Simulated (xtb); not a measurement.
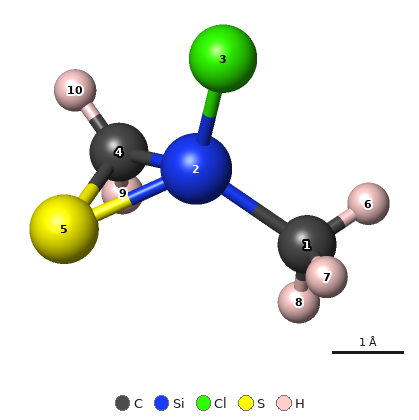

The structure (ball-and-stick view, seen at a tilt; atoms are numbered from 1 in the order of the input). Bond lengths as drawn: Cl–Si 2.01 Å, C–H 1.09 to 1.10 Å, C–S 1.95 Å, C–Si 1.87 to 1.91 Å and S–Si 2.07 Å.

**Run report: C2H5ClSSi, frequency calculation**

C2H5ClSSi, SMILES C[Si]1(Cl)CS1, computed with GFN1-xTB (xtb 6.7.1).

The geometry was optimised with GFN1-xTB.

## Input (struc.xyz)
```
10
start
C      0.292751    -1.028298     1.195076
Si     0.507065     0.389099    -0.067751
Cl     2.439127     0.510433    -0.621868
C     -0.831667     0.684091    -1.335044
S     -0.682891     2.074368     0.024577
H      0.687292    -1.980846     0.828503
H      0.826150    -0.821035     2.129167
H     -0.751306    -1.202852     1.468943
H     -1.831348     0.257813    -1.304287
H     -0.655162     1.117217    -2.317295
```

## File detailed.inp
```
$hess
   step=0.002
$end
```

Machine: 1 thread of Intel Xeon @ 2.50GHz (Skylake/Cascade Lake), 189 GiB of memory available, shared host.

Launch command:
```bash
xtb struc.xyz --hess --input detailed.inp --gfn 1 --parallel 1 | tee struc.out
```

## The program's output
```
* xtb version 6.7.1
   ID    Z sym.   atoms
    1    6 C      1, 4
    2   14 Si     2
    3   17 Cl     3
    4   16 S      5
    5    1 H      6-10

           -------------------------------------------------
          |                Calculation Setup                |
           -------------------------------------------------

          program call               : xtb struc.xyz --hess --input detailed.inp --gfn 1 --parallel 1
          coordinate file            : struc.xyz
          omp threads                :                     1

           -------------------------------------------------
          |                 G F N 1 - x T B                 |
           -------------------------------------------------

      * Hamiltonian:
        H0-scaling (s, p, d)           1.850000    2.250000    2.000000
        zeta-weighting                 0.000000
      * Dispersion:
        s8                             2.400000
        a1                             0.630000
        a2                             5.000000
        s9                             0.000000
      * Repulsion:
        kExp                           1.500000
        rExp                           1.000000
      * Coulomb:
        alpha                          2.000000
        third order                    atomic
        anisotropic                    false
      * Halogen bond correction:
        rad-scale                      1.300000
        damping                        0.440000

          ...................................................
          :                      SETUP                      :
          :.................................................:
          :  # basis functions                  48          :
          :  # atomic orbitals                  45          :
          :  # shells                           23          :
          :  # electrons                        30          :
          :  # halogen bonds                     1          :
          :  max. iterations                   250          :
          :  Hamiltonian                  GFN1-xTB          :
          :  restarted?                      false          :
          :  GBSA solvation                  false          :
          :  PC potential                    false          :
          :  electronic temp.          300.0000000     K    :
          :  accuracy                    1.0000000          :
          :  -> integral cutoff          0.2500000E+02      :
          :  -> integral neglect         0.1000000E-07      :
          :  -> SCF convergence          0.1000000E-05 Eh   :
          :  -> wf. convergence          0.2000000E-04 e    :
          :  Broyden damping             0.4000000          :
          :  net charge                          0          :
          :  unpaired electrons                  0          :
          ...................................................

 iter      E             dE          RMSdq      gap      omega  full diag
   1    -16.9266685 -0.169267E+02  0.784E+00    5.34       0.0  T
   2    -16.9310389 -0.437032E-02  0.469E+00    5.38       1.0  T
   3    -16.9263332  0.470567E-02  0.650E-01    5.26       1.0  T
   4    -16.9320298 -0.569656E-02  0.187E-01    5.38       1.0  T
   5    -16.9322721 -0.242333E-03  0.407E-02    5.36       1.0  T
   6    -16.9322749 -0.277019E-05  0.155E-02    5.36       2.0  T
   7    -16.9322759 -0.101136E-05  0.393E-03    5.36       8.1  T
   8    -16.9322759 -0.562216E-07  0.415E-04    5.36      76.1  T
   9    -16.9322759 -0.120803E-08  0.114E-04    5.36     277.0  T
  10    -16.9322759 -0.665032E-10  0.330E-05    5.36     956.9  T

   *** convergence criteria satisfied after 10 iterations ***

         #    Occupation            Energy/Eh            Energy/eV
      -------------------------------------------------------------
         1        2.0000           -0.9157404             -24.9186
       ...           ...                  ...                  ...
         9        2.0000           -0.4904379             -13.3455
        10        2.0000           -0.4865081             -13.2386
        11        2.0000           -0.4826825             -13.1345
        12        2.0000           -0.4623758             -12.5819
        13        2.0000           -0.4370774             -11.8935
        14        2.0000           -0.4056239             -11.0376
        15        2.0000           -0.4018164             -10.9340 (HOMO)
        16                         -0.2046918              -5.5699 (LUMO)
        17                         -0.1829624              -4.9787
        18                         -0.1644612              -4.4752
        19                         -0.1306624              -3.5555
        20                         -0.1067812              -2.9057
       ...                                ...                  ...
        45                          1.1881076              32.3301
      -------------------------------------------------------------
                  HL-Gap            0.1971246 Eh            5.3640 eV
             Fermi-level           -0.3032541 Eh           -8.2520 eV

 SCC (total)                   0 d,  0 h,  0 min,  0.037 sec
 SCC setup                      ...        0 min,  0.000 sec (  0.650%)
 Dispersion                     ...        0 min,  0.000 sec (  0.233%)
 classical contributions        ...        0 min,  0.000 sec (  0.110%)
 integral evaluation            ...        0 min,  0.010 sec ( 27.486%)
 iterations                     ...        0 min,  0.010 sec ( 27.392%)
 molecular gradient             ...        0 min,  0.016 sec ( 42.714%)
 printout                       ...        0 min,  0.000 sec (  1.327%)

         :::::::::::::::::::::::::::::::::::::::::::::::::::::
         ::                     SUMMARY                     ::
         :::::::::::::::::::::::::::::::::::::::::::::::::::::
         :: total energy             -16.795187944128 Eh    ::
         :: gradient norm              0.000045007492 Eh/a0 ::
         :: HOMO-LUMO gap              5.364032095368 eV    ::
         ::.................................................::
         :: SCC energy               -16.932275922487 Eh    ::
         :: -> electrostatic           0.005082503277 Eh    ::
         :: repulsion energy           0.141553069102 Eh    ::
         :: dispersion energy         -0.004465090743 Eh    ::
         :: halogen bond corr.         0.000000000000 Eh    ::
         :: add. restraining           0.000000000000 Eh    ::
         :: total charge              -0.000000000000 e     ::
         :::::::::::::::::::::::::::::::::::::::::::::::::::::

           -------------------------------------------------
          |                Numerical Hessian                |
           -------------------------------------------------
step length          :   0.00200
SCC accuracy         :   0.30000
Hessian scale factor :   1.00000
frozen atoms in %    :   0.00000    0
RMS gradient         :   0.00004
estimated CPU  time      0.03 min

writing file <hessian>.

 projected vibrational frequencies (cm⁻¹)
eigval :       -0.00    -0.00    -0.00     0.00     0.00     0.00
eigval :      120.89   142.12   169.59   175.27   200.05   446.56
eigval :      556.34   613.33   642.72   680.78   712.94   739.73
eigval :      850.06   910.41   991.93  1332.68  1419.29  1446.76
eigval :     1449.11  2977.15  3005.45  3021.55  3047.73  3072.67
           -------------------------------------------------
          |                Property Printout                |
           -------------------------------------------------

    * Orbital Energies and Occupations

         #    Occupation            Energy/Eh            Energy/eV
      -------------------------------------------------------------
         1        2.0000           -0.9157402             -24.9186
       ...           ...                  ...                  ...
         3        2.0000           -0.6275145             -17.0755
         4        2.0000           -0.6066044             -16.5065
         5        2.0000           -0.5693842             -15.4937
         6        2.0000           -0.5198442             -14.1457
         7        2.0000           -0.5137508             -13.9799
         8        2.0000           -0.5119278             -13.9303
         9        2.0000           -0.4904376             -13.3455
        10        2.0000           -0.4865080             -13.2386
        11        2.0000           -0.4826824             -13.1345
        12        2.0000           -0.4623756             -12.5819
        13        2.0000           -0.4370771             -11.8935
        14        2.0000           -0.4056237             -11.0376
        15        2.0000           -0.4018161             -10.9340 (HOMO)
        16                         -0.2046916              -5.5699 (LUMO)
        17                         -0.1829622              -4.9787
        18                         -0.1644612              -4.4752
        19                         -0.1306622              -3.5555
        20                         -0.1067810              -2.9057
        21                         -0.0890547              -2.4233
        22                         -0.0772305              -2.1015
        23                         -0.0674787              -1.8362
        24                         -0.0554910              -1.5100
        25                         -0.0478950              -1.3033
        26                         -0.0457964              -1.2462
       ...                                ...                  ...
        45                          1.1881075              32.3301
      -------------------------------------------------------------
                  HL-Gap            0.1971246 Eh            5.3640 eV
             Fermi-level           -0.3032539 Eh           -8.2520 eV

  Mulliken/CM5 charges         n(s)   n(p)   n(d)
     1C    -0.17245 -0.28148   1.006  3.167  0.000
     2Si    0.30759  0.13453   1.145  1.567  0.980
     3Cl   -0.09187 -0.04509   1.889  5.210 -0.007
     4C    -0.08632 -0.13829   1.044  3.042  0.000
     5S    -0.15494 -0.14084   1.905  4.262 -0.012
     6H     0.04353  0.09706   0.956  0.000  0.000
     7H     0.04761  0.10117   0.952  0.000  0.000
     8H     0.04482  0.09842   0.955  0.000  0.000
     9H     0.03008  0.08627   0.970  0.000  0.000
    10H     0.03195  0.08824   0.968  0.000  0.000

Wiberg/Mayer (AO) data.
largest (>0.10) Wiberg bond orders for each atom

 ---------------------------------------------------------------------------
     #   Z sym  total        # sym  WBO       # sym  WBO       # sym  WBO
 ---------------------------------------------------------------------------
     1   6 C    3.967 --     2 Si   1.006     8 H    0.954     6 H    0.950
                             7 H    0.945
     2  14 Si   4.919 --     3 Cl   1.360     5 S    1.360     4 C    1.027
                             1 C    1.006
     3  17 Cl   1.479 --     2 Si   1.360
     4   6 C    3.885 --     2 Si   1.027     9 H    0.970    10 H    0.967
                             5 S    0.854
     5  16 S    2.329 --     2 Si   1.360     4 C    0.854
     6   1 H    1.002 --     1 C    0.950
     7   1 H    1.001 --     1 C    0.945
     8   1 H    1.002 --     1 C    0.954
     9   1 H    1.012 --     4 C    0.970
    10   1 H    1.012 --     4 C    0.967
 ---------------------------------------------------------------------------

Topologies differ in total number of bonds
Writing topology from bond orders to xtbtopo.mol

 dipole moment from electron density (au)
     X       Y       Z
  -0.0580  -0.7903   0.2586  total (Debye):    2.119

           -------------------------------------------------
          |               Frequency Printout                |
           -------------------------------------------------
 projected vibrational frequencies (cm⁻¹)
eigval :       -0.00    -0.00    -0.00     0.00     0.00     0.00
eigval :      120.89   142.12   169.59   175.27   200.05   446.56
eigval :      556.34   613.33   642.72   680.78   712.94   739.73
eigval :      850.06   910.41   991.93  1332.68  1419.29  1446.76
Molecule has no symmetry elements
It seems to be the C1 point group
eigval :     1449.11  2977.15  3005.45  3021.55  3047.73  3072.67
 reduced masses (amu)
   1: 16.60   2: 26.10   3: 31.34   4: 22.60   5: 29.20   6: 25.21   7:  3.69   8: 16.41
   9: 21.29  10: 17.59  11: 22.07  12: 21.26  13: 24.69  14: 19.68  15:  8.31  16: 14.42
  17:  5.47  18:  5.63  19: 19.71  20:  2.02  21:  3.68  22:  2.92  23:  2.12  24:  1.58
  25:  1.56  26:  1.36  27:  1.92  28:  1.95  29:  1.55  30:  2.06
 IR intensities (km·mol⁻¹)
   1:  0.94   2:  0.02   3:  0.16   4:  0.56   5:  0.06   6:  0.04   7:  0.12   8:  1.48
   9: 15.51  10:  5.09  11: 21.10  12: 15.17  13: 54.92  14: 49.01  15: 48.31  16:158.33
  17:169.09  18:200.20  19:220.78  20:  1.08  21: 23.77  22: 38.34  23: 10.50  24:  3.47
  25:  3.93  26:  5.46  27: 13.23  28: 13.61  29: 14.55  30: 12.31
 Raman intensities (Ä⁴*amu⁻¹)
   1:  0.00   2:  0.00   3:  0.00   4:  0.00   5:  0.00   6:  0.00   7:  0.00   8:  0.00
   9:  0.00  10:  0.00  11:  0.00  12:  0.00  13:  0.00  14:  0.00  15:  0.00  16:  0.00
  17:  0.00  18:  0.00  19:  0.00  20:  0.00  21:  0.00  22:  0.00  23:  0.00  24:  0.00
  25:  0.00  26:  0.00  27:  0.00  28:  0.00  29:  0.00  30:  0.00
 output can be read by thermo (or use thermo option).
 writing <g98.out> molden fake output.
 recommended (thermochemical) frequency scaling factor: 1.0
           -------------------------------------------------
          |             Thermodynamic Functions             |
           -------------------------------------------------

c1  symmetry found (for desy threshold:  0.10E+00) used in thermo

          ...................................................
          :                      SETUP                      :
          :.................................................:
          :  # frequencies                          24      :
          :  # imaginary freq.                       0      :
          :  linear?                             false      :
          :  only rotor calc.                    false      :
          :  symmetry                               c1      :
          :  rotational number                       1      :
          :  scaling factor                  1.0000000      :
          :  rotor cutoff                   50.0000000 cm⁻¹ :
          :  imag. cutoff                  -20.0000000 cm⁻¹ :
          :.................................................:

    mode    ω/cm⁻¹     T·S(HO)/kcal·mol⁻¹    T·S(FR)/kcal·mol⁻¹   T·S(vib)
   ------------------------------------------------------------------------
       1    120.89    -0.92010 ( 97.16%)    -0.79484 (  2.84%)    -0.91654
       2    142.12    -0.82742 ( 98.49%)    -0.74695 (  1.51%)    -0.82620
       3    169.59    -0.72749 ( 99.25%)    -0.69461 (  0.75%)    -0.72724
       4    175.27    -0.70906 ( 99.34%)    -0.68486 (  0.66%)    -0.70890
       5    200.05    -0.63584 ( 99.61%)    -0.64570 (  0.39%)    -0.63588
   ------------------------------------------------------------------------

   temp. (K)  partition function   enthalpy   heat capacity  entropy
                                   cal/mol     cal/K/mol   cal/K/mol   J/K/mol
 298.15  VIB   35.6                 2746.402     18.103     16.296
         ROT  0.287E+06              888.752      2.981     27.952
         INT  0.102E+08             3635.155     21.084     44.248
         TR   0.135E+28             1481.254      4.968     40.357
         TOT                        5116.4085    26.0520    84.6048   353.9865

       T/K    H(0)-H(T)+PV         H(T)/Eh          T*S/Eh         G(T)/Eh
   ------------------------------------------------------------------------
    298.15    0.815352E-02    0.735941E-01    0.401985E-01    0.333956E-01
   ------------------------------------------------------------------------

         :::::::::::::::::::::::::::::::::::::::::::::::::::::
         ::                  THERMODYNAMIC                  ::
         :::::::::::::::::::::::::::::::::::::::::::::::::::::
         :: total free energy         -16.761792312007 Eh   ::
         ::.................................................::
         :: total energy              -16.795187944134 Eh   ::
         :: zero point energy           0.065440587191 Eh   ::
         :: G(RRHO) w/o ZPVE           -0.032044955064 Eh   ::
         :: G(RRHO) contrib.            0.033395632127 Eh   ::
         :::::::::::::::::::::::::::::::::::::::::::::::::::::

           -------------------------------------------------
          | TOTAL ENERGY              -16.795187944134 Eh   |
          | TOTAL ENTHALPY            -16.721593841033 Eh   |
          | TOTAL FREE ENERGY         -16.761792312007 Eh   |
          | GRADIENT NORM               0.000044977516 Eh/α |
          | HOMO-LUMO GAP               5.364032368414 eV   |
           -------------------------------------------------

------------------------------------------------------------------------
------------------------------------------------------------------------
 total:
 *  cpu-time:     0 d,  0 h,  0 min,  1.661 sec
 * ratio c/w:     0.945 speedup
 SCF:
 *  cpu-time:     0 d,  0 h,  0 min,  0.035 sec
 * ratio c/w:     0.945 speedup
 analytical hessian:
 *  cpu-time:     0 d,  0 h,  0 min,  1.607 sec
 * ratio c/w:     0.945 speedup
```

## File vibspectrum
```
$vibrational spectrum
#  mode     symmetry     wave number   IR intensity    selection rules
#                         cm**(-1)      (km*mol⁻¹)        IR
     1                      -0.00         0.00000          -
     2                      -0.00         0.00000          -
     3                      -0.00         0.00000          -
     4                       0.00         0.00000          -
     5                       0.00         0.00000          -
     6                       0.00         0.00000          -
     7        a            120.89         0.12029         YES
     8        a            142.12         1.48207         YES
     9        a            169.59        15.50512         YES
    10        a            175.27         5.09285         YES
    11        a            200.05        21.09911         YES
    12        a            446.56        15.17129         YES
    13        a            556.34        54.91596         YES
    14        a            613.33        49.01373         YES
    15        a            642.72        48.31261         YES
    16        a            680.78       158.32656         YES
    17        a            712.94       169.08595         YES
    18        a            739.73       200.19937         YES
    19        a            850.06       220.77792         YES
    20        a            910.41         1.07710         YES
    21        a            991.93        23.76773         YES
    22        a           1332.68        38.33719         YES
    23        a           1419.29        10.49756         YES
    24        a           1446.76         3.46903         YES
    25        a           1449.11         3.92826         YES
    26        a           2977.15         5.46165         YES
    27        a           3005.45        13.22875         YES
    28        a           3021.55        13.61307         YES
    29        a           3047.73        14.54684         YES
    30        a           3072.67        12.31435         YES
$end
```

## Standard error
```
normal termination of xtb
```

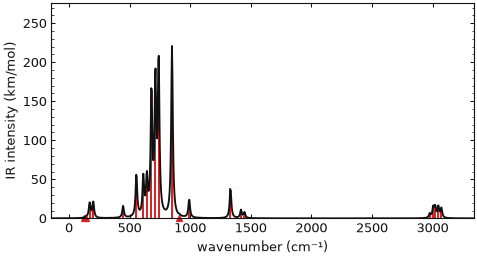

Harmonic infrared spectrum, unscaled: sticks (degenerate modes added up, dark ones marked on the axis) with a Lorentzian envelope of 16 cm⁻¹ full width, scaled to the tallest stick. 24 modes from 121 to 3073 cm⁻¹, none imaginary. The strongest line is at 850 cm⁻¹ (221 km/mol).

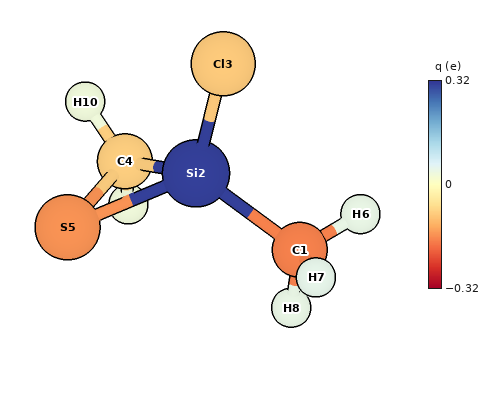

Mulliken charges, as the colour of each atom (ball-and-stick view, seen at a tilt; atoms are numbered from 1 in the order of the input). By element: C −0.17 to −0.09, Si +0.31, Cl −0.09, S −0.15 and H +0.03 to +0.05 e.

## Results in brief

- outcome: converged
- electrons treated: 30
- total energy: −16.795188 hartree
- dispersion energy: −0.004465 hartree
- basis functions: 48
- HOMO: −10.93 eV
- LUMO: −5.57 eV
- zero-point energy: 0.065441 hartree
- dipole moment: 2.12 D
- wavenumbers, lowest and highest: 121 and 3073 cm⁻¹
- wall time: 1.8 s
- peak memory: 0.071 GiB

## Remarks

Settings chosen away from the usual ones: method = gfn1-xtb; task = frequencies; x = {"hess_step": 0.002}; geo = {"prev": "A"}.
